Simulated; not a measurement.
## Run report: WS3, geometry relaxation (part 1 of 4)

The run: geometry relaxation of WS3 (slab, 4 atoms in the cell). Method and program: DFT PBE+D3(BJ), scalar-relativistic, plane waves, PAW, PAW set soft_1, spin-polarised.

The input holds or restrains some coordinates. Forces given for the steps count only the free coordinates. Figures and captions count atoms from 1; the log counts them from 0 in places.

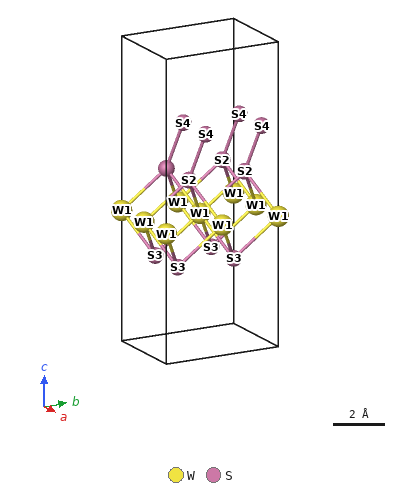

The input geometry (ball-and-stick view of the 2 × 2 repeat of the cell, with the vacuum cut short, seen slightly off an axis; atoms are numbered from 1 in the order of the input). An atom can appear more than once, as a periodic image. Near neighbours in the periodic cell (some may lie outside the picture): W has 6 S at 2.43 Å; S has 1 S at 2.12 Å and 3 W at 2.43 Å; S has 3 W at 2.43 Å; S has 1 S at 2.12 Å.

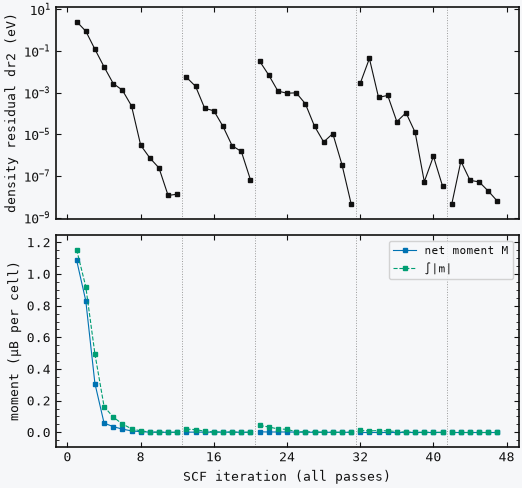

Convergence of the self-consistent field: density residual dr2 and magnetic moment against the SCF iteration. The dotted lines part the SCF passes of the relaxation: geometry steps, rejected trials and re-solves on a re-selected basis. The 5 passes take 6 to 12 iterations each, 47 in all. The net moment goes from 1.1 to 0.0 μB per cell, and ∫|m| falls to zero.

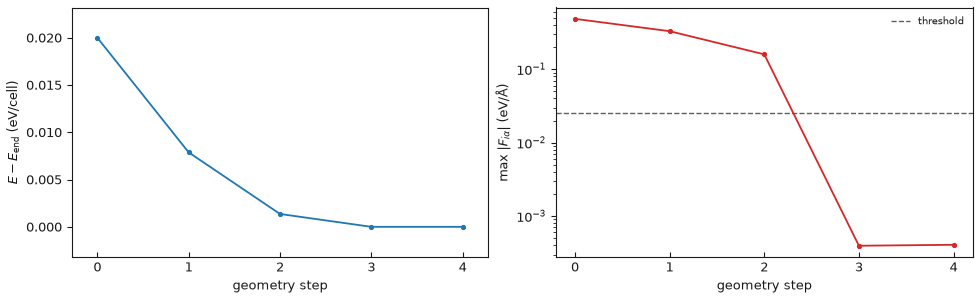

Progress of the restrained relaxation, step by step (the first geometry is step 0 here and step 1 in the log).

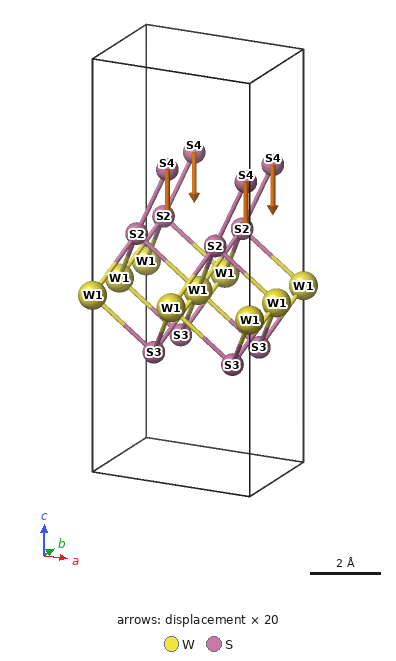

The starting structure with the displacements as orange arrows, magnified 20 times (ball-and-stick view of the 2 × 2 repeat of the cell, with the vacuum cut short, seen slightly off an axis). Over 4 geometry steps the energy falls by 20.0 meV per cell of the calculation. Largest force component: 0.49 eV/Å at the start, 0.00041 eV/Å at the end. The largest move is that of S4, 0.075 Å. W stays in place. The lattice vectors keep their values. Distances before and after: S2–S4 2.121 → 2.054 Å. (Atoms are counted from 1 in the order of the input.)

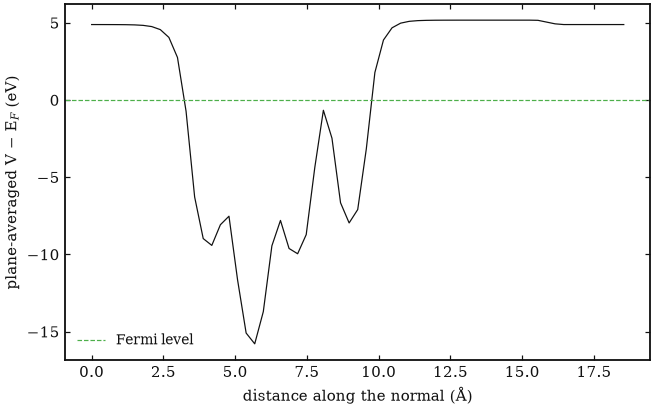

Plane average of the electrostatic potential energy of an electron across the cell, from the Fermi level. The vacuum level lies 5.17 eV above the Fermi level on the upper side and 4.88 eV on the lower.

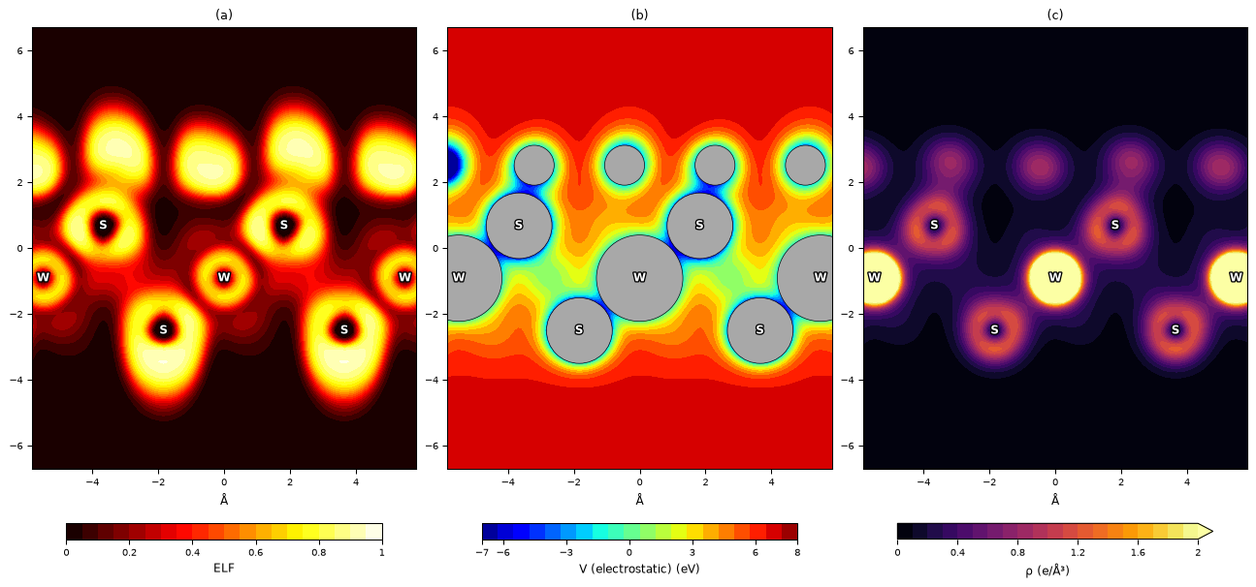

(a) ELF; (b) electrostatic potential energy of an electron; (c) valence electron density on the (110) plane of the calculation cell, a cut from vacuum to vacuum. Grey discs, where drawn, cover atomic cores. W–S (2.43 Å): ρ at the midpoint is about 0.6 e/Å³; the ELF is about 0.45 at the midpoint. The density dies away to nearly zero in the vacuum. The strong features right at W lie inside the PAW spheres (semicore, d or f shells) and say nothing about bonding. In a PAW calculation such maps are meaningful between the atoms, not at the nuclei.

The input that produced these results follows, with the program's output.

Input:
```yaml
crystal:
  lattice:
    - [3.1686763787, 0.0, 0.0]
    - [-1.5843381894, 2.7441542403, 0.0]
    - [0.0, 0.0, 18.6857336998]
  atoms:
    - { symbol: W, position: [0.0, 0.0, 0.2993121351] }
    - { symbol: S, position: [0.3333333333, 0.6666666667, 0.3845572144] }
    - { symbol: S, position: [0.6666666667, 0.3333333333, 0.2140670559] }
    - { symbol: S, position: [0.6666666667, 0.8333333333, 0.4869438708], spin: 2.0 }
basis:
  ecutwfc: 420
kpoints:
  mp_grid: { grid: [9, 9, 1] }
hamiltonian:
  xc: pbe
  pseudopotentials: { kind: paw, paw: { folder: soft_1 } }
  dispersion: d3bj
scf:
  occupations: { method: gaussian, width: 0.1 }
output:
  forces: true
  eigenvalues: true
  populations: true
  write_density: true
  write_potential: true
  elf: true
  volumetric_format: npy
magnetization:
  spin_polarized: true
relax:
  adjacent_minimum: "off"
  f_tol: 0.025
  max_steps: 16
  constraints: [{ sites: [0, 1, 2] }, { sites: [3], fix: xy }]
efield:
  axis: 3
  dipole_correction: true
  ramp_width: 0.04
```

Command:
```bash
dft run input.yaml --threads 1 --pin off --max-ram 3072MiB --backend cpu --events-out ev --progress --plain --runs-dir out
```

The program's output:
```
Engine: dft, aarch64-unknown-linux-gnu
Pseudopotentials: kind: paw
Pseudopotential: W, paw, valence charge 14, recommended cutoff 420 eV (normal), [file]
Pseudopotential: S, paw, valence charge 6, recommended cutoff 420 eV (normal), [file]
Functional definition: PBE
  parameter kappa = 0.804
  parameter beta = 0.06672455060314922
  exchange = pbe_x(kappa = kappa, mu = beta*pi^2/3)
  correlation = pbe_c(beta = beta)
Crystal: 4 atoms, lattice volume = 162.479 Å³
Basis set: ecut = 420 eV, 3171 PW (Γ), exchange–correlation on 48×48×250 points (8 copies of the dense FFT grid, shifted against one another)
Bands: 21, of which v1, the nominal top of the filled ones, is band 16 counted from 1 (15 counted from 0)
Symmetry: 2 space group operations
k-points: 25 of 81 (time reversal used)
Non-local potential: W, projectors of the file, l = 0: 3, l = 1: 2, l = 2: 2, l = 3: 1
Non-local potential: S, projectors of the file, l = 0: 2, l = 1: 2, l = 2: 1
PAW form: soft (Blöchl's): semilocal exchange-correlation on the pseudo side does not see the compensation charge
PAW one-centre angular grid: W, 590 points (default); XC on 64 Gauss nodes
PAW one-centre angular grid: S, 110 points (default); XC on 64 Gauss nodes
Initial density: superposition of atomic densities (neutral atoms: chi_scale 0, normalization atom)
Starting moments: Σ|m| = 2 μB on 1 of 4 sites
Initial wavefunctions: pseudopotential atomic-orbital guess
Functional: x = pbe(κ = 0.804, μ = 0.2195149727645171), c = pbe(β = 0.06672455060314922)
```

A run of the PBE+D3(BJ) relaxation behind this (4 atoms in its input) took 3.9 min (wall time) on one thread of Arm Neoverse N1, with a peak memory of 0.47 GiB. The host was shared, so the time is rough. The program was a development build.
